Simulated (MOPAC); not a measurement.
## C$_{2}$H$_{7}$NOSi: geometry relaxation (part 1 of 2)

- system: C$_{2}$H$_{7}$NOSi, SMILES NCC1O[SiH2]1
- method: PM3, closed shell, COSMO solvent dmso (MOPAC 23.2.5)

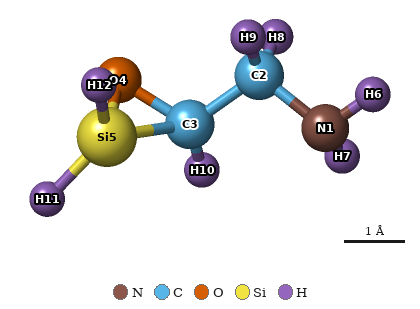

Fig. 1: The structure as given in the input (ball-and-stick view, seen at a tilt; atoms are numbered from 1 in the order of the input).

The input (run.mop):
```
LBFGS GNORM=0.05 CYCLES=200 EPS=46.8 PM3 AUX(PRECISION=9) THREADS=1


N   0.95031 1  0.07221 1  0.00285 1
C   2.40615 1 -0.01586 1 -0.00092 1
C   2.87727 1  0.09851 1 -1.40330 1
O   4.30024 1  0.16577 1 -1.53404 1
Si  3.67536 1  1.62221 1 -2.00530 1
H   0.62518 1  0.01355 1  0.96838 1
H   0.56966 1 -0.75338 1 -0.45900 1
H   2.70959 1 -0.98327 1  0.41601 1
H   2.81576 1  0.76264 1  0.65235 1
H   2.36088 1 -0.54013 1 -2.10531 1
H   3.86996 1  1.79661 1 -3.46635 1
H   4.13414 1  2.65922 1 -1.04748 1
```

Run as:
```bash
obabel -:"NCC1O[SiH2]1" --gen3d -omop -xk "LBFGS GNORM=0.05 CYCLES=200 EPS=46.8 PM3 AUX(PRECISION=9) THREADS=1" -O run.mop
mopac run.mop
```

Log:
```
MOPAC v23.2.5
PM3 CALCULATION RESULTS

 *  PM3        - The PM3 Hamiltonian to be used
 *  EPS=46.8   - USE COSMO IMPLICIT SOLVATION MODEL
 *  LBFGS      - USE THE LBFGS GEOMETRY OPTIMIZER
 *  THREADS=1  - MULTI-THREADING NOT USED
 *  CYCLES=    - DO A MAXIMUM OF 200 STEPS
 *  GNORM      - EXIT WHEN GRADIENT NORM DROPS BELOW 0.050
 *  AUX        - OUTPUT AUXILIARY INFORMATION
LBFGS GNORM=0.05 CYCLES=200 EPS=46.8 PM3 AUX(PRECISION=9) THREADS=1

   ATOM   CHEMICAL          X               Y               Z
  NUMBER   SYMBOL      (ANGSTROMS)     (ANGSTROMS)     (ANGSTROMS)

     1       N          0.95031000  *   0.07221000  *   0.00285000  *
     2       C          2.40615000  *  -0.01586000  *  -0.00092000  *
     3       C          2.87727000  *   0.09851000  *  -1.40330000  *
     4       O          4.30024000  *   0.16577000  *  -1.53404000  *
     5      Si          3.67536000  *   1.62221000  *  -2.00530000  *
     6       H          0.62518000  *   0.01355000  *   0.96838000  *
     7       H          0.56966000  *  -0.75338000  *  -0.45900000  *
     8       H          2.70959000  *  -0.98327000  *   0.41601000  *
     9       H          2.81576000  *   0.76264000  *   0.65235000  *
    10       H          2.36088000  *  -0.54013000  *  -2.10531000  *
    11       H          3.86996000  *   1.79661000  *  -3.46635000  *
    12       H          4.13414000  *   2.65922000  *  -1.04748000  *

          CARTESIAN COORDINATES

    NO.       ATOM           X           Y           Z

     1         N          0.9503      0.0722      0.0029
     2         C          2.4062     -0.0159     -0.0009
     3         C          2.8773      0.0985     -1.4033
     4         O          4.3002      0.1658     -1.5340
     5        Si          3.6754      1.6222     -2.0053
     6         H          0.6252      0.0136      0.9684
     7         H          0.5697     -0.7534     -0.4590
     8         H          2.7096     -0.9833      0.4160
     9         H          2.8158      0.7626      0.6524
    10         H          2.3609     -0.5401     -2.1053
    11         H          3.8700      1.7966     -3.4664
    12         H          4.1341      2.6592     -1.0475

           Empirical Formula: C2 H7 N O Si  =    12 atoms

      MOLECULAR POINT GROUP   :   C1

      RHF CALCULATION, NO. OF DOUBLY OCCUPIED LEVELS = 15

          Geometry optimization using L-BFGS
 CYCLE:     1 TIME:   0.008 TIME LEFT:  2.00D  GRAD.:   109.337 HEAT: -22.60740
 CYCLE:     2 TIME:   0.008 TIME LEFT:  2.00D  GRAD.:   107.637 HEAT: -22.72476
 CYCLE:     3 TIME:   0.008 TIME LEFT:  2.00D  GRAD.:    27.776 HEAT: -27.30135
 CYCLE:     4 TIME:   0.008 TIME LEFT:  2.00D  GRAD.:   107.634 HEAT: -22.72475
 CYCLE:     5 TIME:   0.000 TIME LEFT:  2.00D  GRAD.:    27.767 HEAT: -27.30255
 CYCLE:     6 TIME:   0.008 TIME LEFT:  2.00D  GRAD.:    26.106 HEAT: -27.88015
 CYCLE:     7 TIME:   0.008 TIME LEFT:  2.00D  GRAD.:    30.952 HEAT: -29.16922
 CYCLE:     8 TIME:   0.008 TIME LEFT:  2.00D  GRAD.:    61.694 HEAT: -28.88308
 CYCLE:     9 TIME:   0.008 TIME LEFT:  2.00D  GRAD.:    14.769 HEAT: -29.81894
 CYCLE:    10 TIME:   0.000 TIME LEFT:  2.00D  GRAD.:     7.235 HEAT: -29.90468
 CYCLE:    11 TIME:   0.008 TIME LEFT:  2.00D  GRAD.:     7.208 HEAT: -29.96590
 CYCLE:    12 TIME:   0.008 TIME LEFT:  2.00D  GRAD.:     6.536 HEAT: -30.02541
 CYCLE:    13 TIME:   0.008 TIME LEFT:  2.00D  GRAD.:    13.996 HEAT: -30.02862
 CYCLE:    14 TIME:   0.000 TIME LEFT:  2.00D  GRAD.:     2.148 HEAT: -30.08171
 CYCLE:    15 TIME:   0.008 TIME LEFT:  2.00D  GRAD.:     1.797 HEAT: -30.08651
 CYCLE:    16 TIME:   0.008 TIME LEFT:  2.00D  GRAD.:     2.182 HEAT: -30.06953
 CYCLE:    17 TIME:   0.008 TIME LEFT:  2.00D  GRAD.:     3.210 HEAT: -30.07786
 CYCLE:    18 TIME:   0.000 TIME LEFT:  2.00D  GRAD.:     3.118 HEAT: -30.09451
 CYCLE:    19 TIME:   0.008 TIME LEFT:  2.00D  GRAD.:     2.230 HEAT: -30.10706
 CYCLE:    20 TIME:   0.008 TIME LEFT:  2.00D  GRAD.:     2.722 HEAT: -30.13363
 CYCLE:    21 TIME:   0.008 TIME LEFT:  2.00D  GRAD.:     4.005 HEAT: -30.14831
 CYCLE:    22 TIME:   0.008 TIME LEFT:  2.00D  GRAD.:     2.604 HEAT: -30.16493
 CYCLE:    23 TIME:   0.000 TIME LEFT:  2.00D  GRAD.:     2.646 HEAT: -30.18701
 CYCLE:    24 TIME:   0.008 TIME LEFT:  2.00D  GRAD.:     2.226 HEAT: -30.19202
 CYCLE:    25 TIME:   0.008 TIME LEFT:  2.00D  GRAD.:     1.754 HEAT: -30.19786
 CYCLE:    26 TIME:   0.008 TIME LEFT:  2.00D  GRAD.:     2.217 HEAT: -30.20410
 CYCLE:    27 TIME:   0.000 TIME LEFT:  2.00D  GRAD.:     2.294 HEAT: -30.21067
 CYCLE:    28 TIME:   0.008 TIME LEFT:  2.00D  GRAD.:     1.532 HEAT: -30.23384
 CYCLE:    29 TIME:   0.008 TIME LEFT:  2.00D  GRAD.:     1.092 HEAT: -30.23734
 CYCLE:    30 TIME:   0.008 TIME LEFT:  2.00D  GRAD.:     1.604 HEAT: -30.22032
 CYCLE:    31 TIME:   0.000 TIME LEFT:  2.00D  GRAD.:     1.243 HEAT: -30.22431
 CYCLE:    32 TIME:   0.008 TIME LEFT:  2.00D  GRAD.:     1.128 HEAT: -30.22412
 CYCLE:    33 TIME:   0.008 TIME LEFT:  2.00D  GRAD.:     1.222 HEAT: -30.22581
 CYCLE:    34 TIME:   0.008 TIME LEFT:  2.00D  GRAD.:     1.131 HEAT: -30.23053
 CYCLE:    35 TIME:   0.008 TIME LEFT:  2.00D  GRAD.:     2.083 HEAT: -30.22459
 CYCLE:    36 TIME:   0.000 TIME LEFT:  2.00D  GRAD.:     2.130 HEAT: -30.21795
 CYCLE:    37 TIME:   0.008 TIME LEFT:  2.00D  GRAD.:     1.800 HEAT: -30.22263
 CYCLE:    38 TIME:   0.008 TIME LEFT:  2.00D  GRAD.:     1.532 HEAT: -30.23391
 CYCLE:    39 TIME:   0.008 TIME LEFT:  2.00D  GRAD.:     3.975 HEAT: -30.23092
 CYCLE:    40 TIME:   0.008 TIME LEFT:  2.00D  GRAD.:     8.340 HEAT: -30.22559
 CYCLE:    41 TIME:   0.000 TIME LEFT:  2.00D  GRAD.:     1.198 HEAT: -30.23830
 CYCLE:    42 TIME:   0.008 TIME LEFT:  2.00D  GRAD.:     0.748 HEAT: -30.23866
 CYCLE:    43 TIME:   0.008 TIME LEFT:  2.00D  GRAD.:     0.642 HEAT: -30.23834
 CYCLE:    44 TIME:   0.008 TIME LEFT:  2.00D  GRAD.:     1.754 HEAT: -30.23818
 CYCLE:    45 TIME:   0.000 TIME LEFT:  2.00D  GRAD.:     1.042 HEAT: -30.23997
 CYCLE:    46 TIME:   0.008 TIME LEFT:  2.00D  GRAD.:     0.427 HEAT: -30.24150
 CYCLE:    47 TIME:   0.008 TIME LEFT:  2.00D  GRAD.:     0.526 HEAT: -30.24136
 CYCLE:    48 TIME:   0.008 TIME LEFT:  2.00D  GRAD.:     0.643 HEAT: -30.24123
 CYCLE:    49 TIME:   0.008 TIME LEFT:  2.00D  GRAD.:     0.427 HEAT: -30.24124
 CYCLE:    50 TIME:   0.000 TIME LEFT:  2.00D  GRAD.:     0.383 HEAT: -30.24160
 CYCLE:    51 TIME:   0.008 TIME LEFT:  2.00D  GRAD.:     0.457 HEAT: -30.24135
 CYCLE:    52 TIME:   0.008 TIME LEFT:  2.00D  GRAD.:     0.401 HEAT: -30.23864
 CYCLE:    53 TIME:   0.008 TIME LEFT:  2.00D  GRAD.:     0.454 HEAT: -30.23790
 CYCLE:    54 TIME:   0.000 TIME LEFT:  2.00D  GRAD.:     0.686 HEAT: -30.23752
 CYCLE:    55 TIME:   0.008 TIME LEFT:  2.00D  GRAD.:     1.181 HEAT: -30.23548
 CYCLE:    56 TIME:   0.008 TIME LEFT:  2.00D  GRAD.:     1.045 HEAT: -30.23477
 CYCLE:    57 TIME:   0.008 TIME LEFT:  2.00D  GRAD.:     0.890 HEAT: -30.23516
 CYCLE:    58 TIME:   0.000 TIME LEFT:  2.00D  GRAD.:     1.116 HEAT: -30.23847
 CYCLE:    59 TIME:   0.008 TIME LEFT:  2.00D  GRAD.:     1.202 HEAT: -30.23958
 CYCLE:    60 TIME:   0.008 TIME LEFT:  2.00D  GRAD.:     1.397 HEAT: -30.23872
 CYCLE:    61 TIME:   0.008 TIME LEFT:  2.00D  GRAD.:     2.243 HEAT: -30.23474
 CYCLE:    62 TIME:   0.008 TIME LEFT:  2.00D  GRAD.:     2.987 HEAT: -30.23505
 CYCLE:    63 TIME:   0.000 TIME LEFT:  2.00D  GRAD.:     3.345 HEAT: -30.22956
 CYCLE:    64 TIME:   0.008 TIME LEFT:  2.00D  GRAD.:     3.355 HEAT: -30.22498
 CYCLE:    65 TIME:   0.008 TIME LEFT:  2.00D  GRAD.:     2.359 HEAT: -30.22055
 CYCLE:    66 TIME:   0.008 TIME LEFT:  2.00D  GRAD.:     4.878 HEAT: -30.24035
 CYCLE:    67 TIME:   0.008 TIME LEFT:  2.00D  GRAD.:     6.376 HEAT: -30.21554
 CYCLE:    68 TIME:   0.000 TIME LEFT:  2.00D  GRAD.:     3.057 HEAT: -30.22923
 CYCLE:    69 TIME:   0.008 TIME LEFT:  2.00D  GRAD.:     3.156 HEAT: -30.23530
 CYCLE:    70 TIME:   0.008 TIME LEFT:  2.00D  GRAD.:     7.288 HEAT: -30.21894
 CYCLE:    71 TIME:   0.008 TIME LEFT:  2.00D  GRAD.:    44.989 HEAT: -29.56014
 CYCLE:    72 TIME:   0.008 TIME LEFT:  2.00D  GRAD.:    55.242 HEAT: -29.24925
 CYCLE:    73 TIME:   0.000 TIME LEFT:  2.00D  GRAD.:    49.376 HEAT: -29.45369
 CYCLE:    74 TIME:   0.008 TIME LEFT:  2.00D  GRAD.:    43.981 HEAT: -29.65407
 CYCLE:    75 TIME:   0.008 TIME LEFT:  2.00D  GRAD.:    28.453 HEAT: -29.88229
 CYCLE:    76 TIME:   0.008 TIME LEFT:  2.00D  GRAD.:    42.071 HEAT: -29.49820
 CYCLE:    77 TIME:   0.008 TIME LEFT:  2.00D  GRAD.:    67.606 HEAT: -28.34018
 CYCLE:    78 TIME:   0.000 TIME LEFT:  2.00D  GRAD.:    51.640 HEAT: -29.37351
 CYCLE:    79 TIME:   0.008 TIME LEFT:  2.00D  GRAD.:    39.554 HEAT: -29.57448
 CYCLE:    80 TIME:   0.008 TIME LEFT:  2.00D  GRAD.:   144.020 HEAT: -22.63362

           HEAT OF FORMATION IS ESSENTIALLY STATIONARY

          CURRENT BEST VALUE OF HEAT OF FORMATION =    -30.241607

 LBFGS GNORM=0.05 CYCLES=200 EPS=46.8 PM3 AUX(PRECISION=9) THREADS=1

  N     0.92990264 +1   0.07983633 +1   0.08003891 +1
  C     2.40761605 +1  -0.02191675 +1   0.01879936 +1
  C     2.89126883 +1   0.10464992 +1  -1.40810873 +1
  O     4.31506475 +1   0.02937820 +1  -1.53116757 +1
 Si     3.75745508 +1   1.58423675 +1  -2.01606981 +1
  H     0.63512235 +1  -0.16539949 +1   1.00283454 +1
  H     0.52439683 +1  -0.56953912 +1  -0.56337623 +1
  H     2.78643567 +1  -0.97030690 +1   0.46054104 +1
  H     2.81885530 +1   0.79415528 +1   0.64872795 +1
  H     2.39687009 +1  -0.59513270 +1  -2.10742420 +1
  H     3.79708752 +1   1.90499371 +1  -3.46797838 +1
  H     4.03442487 +1   2.72312477 +1  -1.09892687 +1

 -------------------------------------------------------------------------------
 LBFGS GNORM=0.05 CYCLES=200 EPS=46.8 PM3 AUX(PRECISION=9) THREADS=1

     HERBERTS TEST WAS SATISFIED IN BFGS
     SCF FIELD WAS ACHIEVED

                              PM3 CALCULATION

          FINAL HEAT OF FORMATION =        -30.24161 KCAL/MOL =    -126.53088 KJ/MOL
          VAN DER WAALS AREA      =        130.19 SQUARE ANGSTROMS

          DIELECTRIC ENERGY       =         -0.24801 EV
          COSMO AREA              =        130.19 SQUARE ANGSTROMS
          COSMO VOLUME            =        122.63 CUBIC ANGSTROMS

          GRADIENT NORM           =          0.38328          =       0.11064 PER ATOM
          IONIZATION POTENTIAL    =          9.144931 EV
          HOMO LUMO ENERGIES (EV) =         -9.145  0.112
          NO. OF FILLED LEVELS    =         15
          MOLECULAR WEIGHT        =         89.1689         POINT GROUP:  C1

          MOLECULAR DIMENSIONS (Angstroms)

            Atom       Atom       Distance
            H    11    H     6     5.85429
            H    12    H    10     3.61262
            H     7    O     4     2.41061

          SCF CALCULATIONS        =         83

          WALL-CLOCK TIME         =      0.516 SECONDS
          COMPUTATION TIME        =      0.513 SECONDS

   ATOM   CHEMICAL          X               Y               Z
  NUMBER   SYMBOL      (ANGSTROMS)     (ANGSTROMS)     (ANGSTROMS)

     1       N          0.92990264  *   0.07983633  *   0.08003891  *
     2       C          2.40761605  *  -0.02191675  *   0.01879936  *
     3       C          2.89126883  *   0.10464992  *  -1.40810873  *
     4       O          4.31506475  *   0.02937820  *  -1.53116757  *
     5      Si          3.75745508  *   1.58423675  *  -2.01606981  *
     6       H          0.63512235  *  -0.16539949  *   1.00283454  *
     7       H          0.52439683  *  -0.56953912  *  -0.56337623  *
     8       H          2.78643567  *  -0.97030690  *   0.46054104  *
     9       H          2.81885530  *   0.79415528  *   0.64872795  *
    10       H          2.39687009  *  -0.59513270  *  -2.10742420  *
    11       H          3.79708752  *   1.90499371  *  -3.46797838  *
    12       H          4.03442487  *   2.72312477  *  -1.09892687  *

                             CARTESIAN COORDINATES

   1    N        0.929902643     0.079836333     0.080038911
   2    C        2.407616051    -0.021916750     0.018799356
   3    C        2.891268827     0.104649922    -1.408108731
   4    O        4.315064751     0.029378199    -1.531167569
   5   Si        3.757455081     1.584236750    -2.016069810
   6    H        0.635122354    -0.165399493     1.002834538
   7    H        0.524396829    -0.569539119    -0.563376232
   8    H        2.786435674    -0.970306897     0.460541038
   9    H        2.818855304     0.794155285     0.648727953
  10    H        2.396870095    -0.595132702    -2.107424199
  11    H        3.797087522     1.904993706    -3.467978382
  12    H        4.034424870     2.723124766    -1.098926873

           Empirical Formula: C2 H7 N O Si  =    12 atoms

      MOLECULAR POINT GROUP   :   C1

                  EIGENVALUES
 -37.77032 -32.48019 -24.65911 -20.77456 -17.01562 -16.18534 -15.88570 -14.76258
 -14.02561 -13.17556 -13.00196 -11.83154 -10.61092  -9.73754  -9.14493   0.11227
   0.63920   1.85793   2.43032   3.16798   4.01800   4.04223   4.26335   4.66695
   4.89767   5.63056   5.71537

              NET ATOMIC CHARGES AND DIPOLE CONTRIBUTIONS

  ATOM NO.   TYPE          CHARGE      No. of ELECS.   s-Pop       p-Pop
    1          N          -0.074560        5.0746     1.46879     3.60577
    2          C          -0.084324        4.0843     1.17193     2.91239
    3          C          -0.151759        4.1518     1.19679     2.95497
    4          O          -0.446439        6.4464     1.85354     4.59290
    5         Si           0.670442        3.3296     0.92856     2.40100
    6          H           0.038767        0.9612     0.96123
    7          H           0.038885        0.9611     0.96112
    8          H           0.038571        0.9614     0.96143
    9          H           0.059835        0.9402     0.94017
   10          H           0.092904        0.9071     0.90710
   11          H          -0.093441        1.0934     1.09344
   12          H          -0.088880        1.0889     1.08888
 DIPOLE           X         Y         Z       TOTAL
 POINT-CHG.    -1.383     2.571    -0.780     3.022
 HYBRID         0.650    -2.108     0.600     2.286
 SUM           -0.733     0.462    -0.181     0.885

          ATOMIC ORBITAL ELECTRON POPULATIONS

     Atom    s        px        py        pz
    1  N   1.46879   1.00797   1.55024   1.04755
    2  C   1.17193   0.94209   1.01067   0.95963
    3  C   1.19679   0.88241   1.08164   0.99093
    4  O   1.85354   1.19576   1.50794   1.88920
    5 Si   0.92856   0.81987   0.72783   0.85330
    6  H   0.96123
    7  H   0.96112
    8  H   0.96143
    9  H   0.94017
   10  H   0.90710
   11  H   1.09344
   12  H   1.08888

 *                    *
 * JOB ENDED NORMALLY *
 *                    *

 TOTAL JOB TIME:             0.52 SECONDS

 == MOPAC DONE ==
```
